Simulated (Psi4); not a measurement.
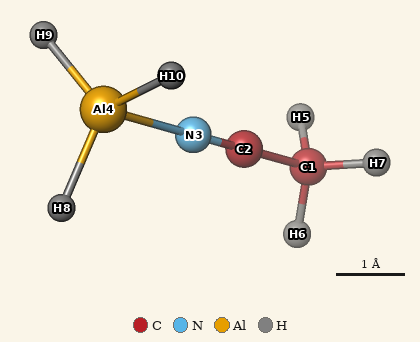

The input geometry (ball-and-stick view, seen at a tilt; atoms are numbered from 1 in the order of the input). Sticks mark near contacts. Bond lengths as drawn: Al–H 1.60 Å, Al–N 2.02 Å, C–C 1.44 Å, C–H 1.09 Å and C–N 1.14 Å.

# Single-point calculation, with input and output: C₂H₆AlN

The run: single-point calculation of C₂H₆AlN, SMILES CC#[N+][AlH3-]. Method and program: TPSSh/def2-TZVP, RKS (Psi4 1.11).

The geometry comes from this level: PBE0-D4/def2-TZVP.

**Input file (c2h6aln.py)**
```python
import psi4

psi4.set_memory('1600 MB')
psi4.set_num_threads(1)
psi4.core.set_output_file('output.dat', False)

mol = psi4.geometry("""
0 1
C     -0.999500     1.544300    -1.216600
C     -0.344500     0.533500    -0.424400
N      0.175300    -0.267700     0.204000
Al     1.099600    -1.682300     1.317900
H     -1.498900     2.258500    -0.560000
H     -1.738400     1.077100    -1.869700
H     -0.261100     2.069000    -1.825000
H      0.538100    -2.991100     0.588600
H      0.491000    -1.317100     2.752000
H      2.621300    -1.275300     1.036200
symmetry c1
""")

psi4.set_options({
    'basis': 'def2-TZVP',
    'scf_type': 'df',
    'diis_max_vecs': 4,
})

e_tot = psi4.energy("TPSSH")
print('E =', round(e_tot, 9))
```

Run on 1 thread of Intel Xeon (Granite Rapids), 16 GiB of memory available, shared host.

Launched with:
```bash
python c2h6aln.py
```

**Output**
```
=> Loading Basis Set <=

    Name: DEF2-TZVP
    Role: ORBITAL
    Keyword: BASIS

         ---------------------------------------------------------
                                   SCF
                              RKS Reference
                        1 Threads,   1525 MiB Core
         ---------------------------------------------------------

  ==> Geometry <==

    Molecular point group: c1
    Full point group: C1

    Geometry (in Angstrom), charge = 0, multiplicity = 1:

       Center              X                  Y                   Z               Mass
    ------------   -----------------  -----------------  -----------------  -----------------
         C           -1.226847216157     1.887617310527    -1.481927854805    12.000000000000
         C           -0.571847216157     0.876817310527    -0.689727854805    12.000000000000
         N           -0.052047216157     0.075617310527    -0.061327854805    14.003074004430
         AL           0.872252783843    -1.338982689473     1.052572145195    26.981538530000
         H           -1.726247216157     2.601817310527    -0.825327854805     1.007825032230
         H           -1.965747216157     1.420417310527    -2.135027854805     1.007825032230
         H           -0.488447216157     2.412317310527    -2.090327854805     1.007825032230
         H            0.310752783843    -2.647782689473     0.323272145195     1.007825032230
         H            0.263652783843    -0.973782689473     2.486672145195     1.007825032230
         H            2.393952783843    -0.931982689473     0.770872145195     1.007825032230

  Running in c1 symmetry.

  Rotational constants: A =      1.57019  B =      0.06664  C =      0.06664 [cm^-1]
  Rotational constants: A =  47073.08934  B =   1997.95666  C =   1997.95173 [MHz]
  Nuclear repulsion =  131.584283528494694

  Charge       = 0
  Multiplicity = 1
  Electrons    = 38
  Nalpha       = 19
  Nbeta        = 19

  ==> Algorithm <==

  SCF Algorithm Type is DF.
  DIIS enabled.
  MOM disabled.
  Fractional occupation disabled.
  Guess Type is SAD.
  Energy threshold   = 1.00e-06
  Density threshold  = 1.00e-06
  Integral threshold = 1.00e-12

  ==> Primary Basis <==

  Basis Set: DEF2-TZVP
    Blend: DEF2-TZVP
    Number of shells: 70
    Number of basis functions: 166
    Number of Cartesian functions: 186
    Spherical Harmonics?: true
    Max angular momentum: 3

  ==> DFT Potential <==

   => LibXC <=

    Version 7.1.2

   => Composite Functional: TPSSH <=

    TPSSh Hyb-GGA Exchange-Correlation Functional

    Deriv               =              1
    GGA                 =           TRUE
    Meta                =           TRUE

    Exchange Hybrid     =           TRUE
    MP2 Hybrid          =          FALSE

   => Exchange Functionals <=

    0.9000   Tao, Perdew, Staroverov & Scuseria

   => Exact (HF) Exchange <=

    0.1000               HF

   => Correlation Functionals <=

    1.0000   Tao, Perdew, Staroverov & Scuseria

   => LibXC Density Thresholds  <==

    XC_HYB_MGGA_XC_TPSSH:  1.00E-15

   => Molecular Quadrature <=

    Radial Scheme          =       TREUTLER
    Pruning Scheme         =           NONE
    Nuclear Scheme         =       TREUTLER

    Blocking Scheme        =         OCTREE
    BS radius alpha        =              1
    Pruning alpha          =              1
    Radial Points          =             75
    Spherical Points       =            302
    Total Points           =         217179
    Total Blocks           =           1685
    Max Points             =            256
    Max Functions          =            156
    Weights Tolerance      =       1.00E-15

   => Loading Basis Set <=

    Name: (DEF2-TZVP AUX)
    Role: JKFIT
    Keyword: DF_BASIS_SCF

  ==> Integral Setup <==

  DFHelper Memory: AOs need 0.097 GiB; user supplied 0.097 GiB.
  SCF_SUBTYPE=INCORE selected. In-core MEM_DF algorithm will be used.
  Using in-core AOs.

  ==> MemDFJK: Density-Fitted J/K Matrices <==

    J tasked:                   Yes
    K tasked:                   Yes
    wK tasked:                   No
    Memory [MiB]:                99
    Algorithm:                 Core
    Schwarz Cutoff:           1E-12
    Mask sparsity (%):       5.7193
    Fitting Condition:        1E-10

   => Auxiliary Basis Set <=

  Basis Set: (DEF2-TZVP AUX)
    Blend: DEF2-UNIVERSAL-JKFIT
    Number of shells: 149
    Number of basis functions: 463
    Number of Cartesian functions: 546
    Spherical Harmonics?: true
    Max angular momentum: 4

  Cached 50.0% of DFT collocation blocks in 0.940 [GiB].

  Minimum eigenvalue in the overlap matrix is 1.2022155801E-04.
  Reciprocal condition number of the overlap matrix is 1.6318743243E-05.
    Using symmetric orthogonalization.

  ==> Pre-Iterations <==

  SCF Guess: Superposition of Atomic Densities via on-the-fly atomic UHF (no occupation information).

   -------------------------
    Irrep   Nso     Nmo
   -------------------------
     A        166     166
   -------------------------
    Total     166     166
   -------------------------

  ==> Iterations <==

                           Total Energy        Delta E     RMS |[F,P]|

   @DF-RKS iter SAD:  -376.18764113453972   -3.76188e+02   0.00000e+00
   @DF-RKS iter   1:  -376.76619679367718   -5.78556e-01   4.99867e-03 ADIIS/DIIS
   @DF-RKS iter   2:  -376.49391379255252    2.72283e-01   6.49958e-03 ADIIS/DIIS
   @DF-RKS iter   3:  -376.96238297965533   -4.68469e-01   2.96990e-03 ADIIS/DIIS
   @DF-RKS iter   4:  -377.07008019104649   -1.07697e-01   3.59518e-04 ADIIS/DIIS
   @DF-RKS iter   5:  -377.07193202550349   -1.85183e-03   8.56390e-05 DIIS
   @DF-RKS iter   6:  -377.07202858816720   -9.65627e-05   1.01549e-05 DIIS
   @DF-RKS iter   7:  -377.07202937637646   -7.88209e-07   4.67321e-06 DIIS
   @DF-RKS iter   8:  -377.07202943531280   -5.89363e-08   5.12644e-06 DIIS
   @DF-RKS iter   9:  -377.07202971791293   -2.82600e-07   1.46624e-06 DIIS
   @DF-RKS iter  10:  -377.07202974373638   -2.58235e-08   2.08276e-07 DIIS
  Energy and wave function converged.

  ==> Post-Iterations <==

   Electrons on quadrature grid:
      Ntotal   =   38.0000071820 ; deviation = 7.182e-06

    Orbital Energies [Eh]
    ---------------------

    Doubly Occupied:

       1A    -55.839093     2A    -14.317046     3A    -10.222271
       4A    -10.206364     5A     -4.015047     6A     -2.562168
       7A     -2.555575     8A     -2.555572     9A     -0.960638
      10A     -0.810204    11A     -0.557452    12A     -0.496158
      13A     -0.496138    14A     -0.491156    15A     -0.389040
      16A     -0.389035    17A     -0.327069    18A     -0.243747
      19A     -0.243737

    Virtual:

      20A     -0.047856    21A     -0.047850    22A     -0.007320
      23A      0.034493    24A      0.073093    25A      0.073110
      26A      0.081657    27A      0.081672    28A      0.088120
      29A      0.107083    30A      0.136188    31A      0.164254
      32A      0.164286    33A      0.180555    34A      0.180616
      35A      0.201703    36A      0.210128    37A      0.210152
      38A      0.221078    39A      0.294775    40A      0.294820
      41A      0.325265    42A      0.339782    43A      0.339831
      44A      0.355498    45A      0.385168    46A      0.394722
      47A      0.394774    48A      0.424370    49A      0.479437
      50A      0.479693    51A      0.496158    52A      0.505173
      53A      0.542780    54A      0.543084    55A      0.610128
      56A      0.616070    57A      0.616365    58A      0.672953
      59A      0.673363    60A      0.704824    61A      0.732107
      62A      0.767608    63A      0.767630    64A      0.785083
      65A      0.803056    66A      0.803198    67A      0.891138
      68A      0.891286    69A      0.925378    70A      0.925564
      71A      0.925751    72A      0.999504    73A      1.006712
      74A      1.006910    75A      1.038236    76A      1.090743
      77A      1.211456    78A      1.212025    79A      1.240278
      80A      1.240764    81A      1.258288    82A      1.433999
      83A      1.434165    84A      1.453158    85A      1.459090
      86A      1.500706    87A      1.500787    88A      1.585188
      89A      1.713504    90A      1.713509    91A      1.726203
      92A      1.792046    93A      1.792091    94A      1.934562
      95A      1.934674    96A      1.938156    97A      1.974459
      98A      1.974550    99A      2.042521   100A      2.059647
     101A      2.059820   102A      2.152187   103A      2.210816
     104A      2.232679   105A      2.233134   106A      2.233183
     107A      2.279196   108A      2.323549   109A      2.323575
     110A      2.336569   111A      2.336605   112A      2.377551
     113A      2.438562   114A      2.438646   115A      2.574730
     116A      2.577274   117A      2.615104   118A      2.615585
     119A      2.685558   120A      2.707990   121A      2.778600
     122A      2.779113   123A      2.789378   124A      2.862352
     125A      2.862447   126A      2.905307   127A      2.905428
     128A      2.940066   129A      3.029714   130A      3.029946
     131A      3.091722   132A      3.091949   133A      3.229489
     134A      3.323358   135A      3.415362   136A      3.515895
     137A      3.515998   138A      3.608879   139A      3.620633
     140A      3.620797   141A      3.922196   142A      3.922204
     143A      3.933440   144A      3.937713   145A      4.255705
     146A      4.409674   147A      4.409816   148A      4.544520
     149A      4.544594   150A      4.547952   151A      4.680185
     152A      4.680293   153A      4.841345   154A      5.168002
     155A      5.168054   156A      5.689269   157A      5.689316
     158A      5.751364   159A      6.149846   160A      7.858442
     161A      9.314988   162A      9.315027   163A      9.526130
     164A     22.420413   165A     23.473857   166A     32.491909

    Final Occupation by Irrep:
              A
    DOCC [    19 ]
    NA   [    19 ]
    NB   [    19 ]

  @DF-RKS Final Energy:  -377.07202974373638

   => Energetics <=

    Nuclear Repulsion Energy =            131.5842835284946943
    One-Electron Energy =                -778.0700205906473457
    Two-Electron Energy =                 304.3478688141788098
    DFT Exchange-Correlation Energy =     -34.9341614957625382
    Empirical Dispersion Energy =           0.0000000000000000
    VV10 Nonlocal Energy =                  0.0000000000000000
    Total Energy =                       -377.0720297437363797

Computation Completed

Properties will be evaluated at   0.000000,   0.000000,   0.000000 [a0]

Properties computed using the SCF density matrix

 Multipole Moments:

 ------------------------------------------------------------------------------------
     Multipole            Electronic (a.u.)      Nuclear  (a.u.)        Total (a.u.)
 ------------------------------------------------------------------------------------

 L = 1.  Multiply by 2.5417464519 to convert [e a0] to [Debye]
 Dipole X            :          0.4563055           -1.9450842           -1.4887787
 Dipole Y            :         -0.7174588            3.0049627            2.2875040
 Dipole Z            :          0.5567514           -2.3539534           -1.7972020
 Magnitude           :                                                    3.2678848

 ------------------------------------------------------------------------------------

	total time  =         20 seconds =       0.33 minutes
```

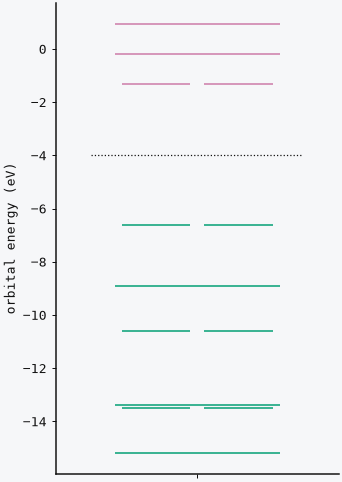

Orbital energies near the frontier; the dotted line parts filled from empty levels, and levels within 0.02 eV of each other stand side by side. Highest filled −6.63 eV, lowest empty −1.30 eV, 5.33 eV apart.

**Summary**

| quantity | value |
| --- | --- |
| outcome | converged |
| total energy | −377.072030 hartree |
| basis functions | 166 |
| HOMO | −6.63 eV |
| LUMO | −1.30 eV |
| dipole moment | 8.31 D |
| wall time | 21 s |
| peak memory | 1.3 GiB |
